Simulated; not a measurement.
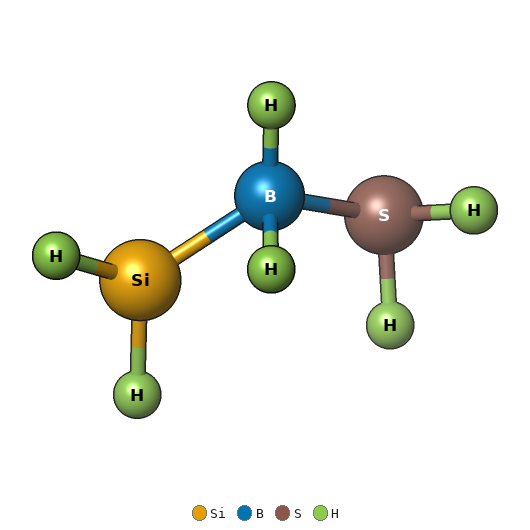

The species has charge +1 and is a spin singlet. Computed geometry: PBE-D4/def2-SVP optimisation. No frequency run is at hand to confirm it as a minimum. Properties computed with RKS PBE-D4/def2-SVP.

**Give the dispersion correction at this level.**

−15.2 kJ/mol.

Time and hardware: the run behind this (9 atoms in its input) took 23 s on 2 threads of Arm Neoverse V1. The host was shared, so the time is rough. The program was a development build.
